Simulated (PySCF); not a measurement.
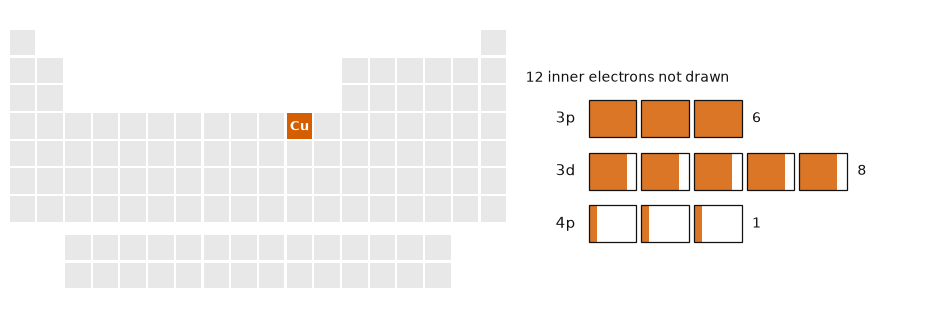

*Left, the place of copper in the periodic table; right, the outer shells of the nominal configuration: a box for each of the 2l + 1 orbitals, shaded by the share of the shell that is filled, with the electron count at the right.*

## Cu²⁺: atomic calculation

Cu²⁺, configuration 1s2 2s2 2p6 3s2 3p6 3d8 4p1, multiplicity 4. Computed at this level: unrestricted PBE0, aug-cc-pwCVDZ-PP with ECP10, scalar-relativistic core potential (PySCF).

**Input file**
```python
from pyscf import gto, scf, dft, mp, cc
mol = gto.M(atom="Cu 0 0 0", charge=2, spin=3, symmetry="D2h",
            basis="aug-cc-pwCVDZ-PP",
            ecp="aug-cc-pwCVDZ-PP")
mf = dft.UKS(mol, xc="PBE0")
mf.irrep_nelec = {'Ag': (3, 1), 'B1g': (1, 1), 'B2g': (1, 1), 'B3g': (1, 1), 'B1u': (1, 1), 'B2u': (2, 1), 'B3u': (1, 1)}
mf.kernel()
```

The script is an equivalent of what the driver set up; the driver started from orbitals of its own, so the log can be shorter than this script's would be, and it computed the properties (radii, ⟨L²⟩, response) afterwards. It held the occupations shell by shell, which the script's counts by irreducible representation don't always enforce.

Hardware: 1 CPU thread, shared host.

**Output (extracts)**
```
damping factor = 0
level_shift factor = 0
DIIS = <class 'pyscf.scf.diis.CDIIS'>
diis_start_cycle = 1
diis_space = 10
diis_damp = 0
SCF conv_tol = 1e-09
SCF conv_tol_grad = None
number electrons alpha = 10  beta = 7
XC functionals = PBE0
    C. Adamo and V. Barone.,  J. Chem. Phys. 110, 6158 (1999)
    M. Ernzerhof and G. E. Scuseria.,  J. Chem. Phys. 110, 5029 (1999)
cycle= 1 E= -195.664575706921  delta_E= -0.0101  |g|= 0.0246  |ddm|= 0.912
cycle= 2 E= -195.664620834973  delta_E= -4.51e-05  |g|= 0.0277  |ddm|= 0.177
cycle= 3 E= -195.664715748079  delta_E= -9.49e-05  |g|= 0.00118  |ddm|= 0.0418
cycle= 4 E= -195.664716147491  delta_E= -3.99e-07  |g|= 0.000409  |ddm|= 0.00293
cycle= 5 E= -195.664716179546  delta_E= -3.21e-08  |g|= 2.28e-05  |ddm|= 0.000973
cycle= 6 E= -195.664716179708  delta_E= -1.62e-10  |g|= 1.77e-06  |ddm|= 7.36e-05
converged SCF energy = -195.664716179708  <S^2> = 3.750629  2S+1 = 4.0003145
```

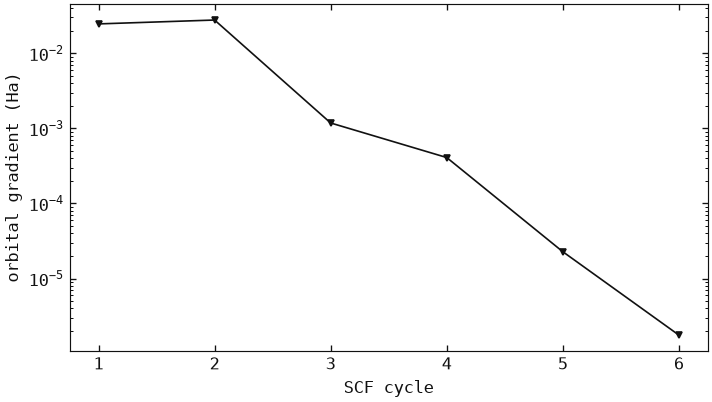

*Convergence: orbital gradient against the SCF cycle.*

The residual falls almost steadily, with no more than small rises or pauses. It goes from 0.025 to 1.8×10⁻⁶ in 6 steps.

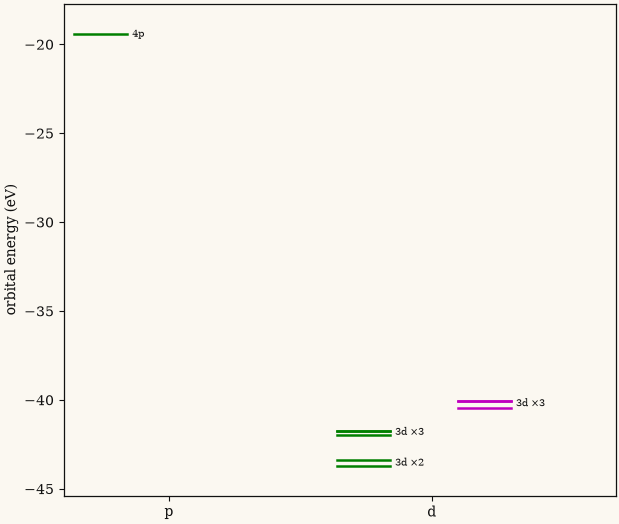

*Orbital energies of the mean field, from the top down to −43.7 eV, by angular momentum, α spin at the left of each column and β at the right; ×n counts the orbitals under one label. Empty levels that the record names by l alone aren't drawn.*

The highest filled orbital is 4p α at −19.4 eV, the lowest empty one d β at −31.7 eV.

**Summary**

- outcome: converged
- total energy (valence electrons, under a core potential): −195.664716 hartree
- ⟨S²⟩: 3.751
- ⟨L²⟩: 14.01
- SCF iterations: 6
- CPU time: 15 s (integrals apart)

**Remarks**

The driver held the occupations shell by shell, and empty s levels lie below the filled 4p. This is not the ground configuration of the species. ⟨L²⟩ departs from that of the intended term, so the determinant mixes terms. Caveats: unstable response matrix: no polarizability.
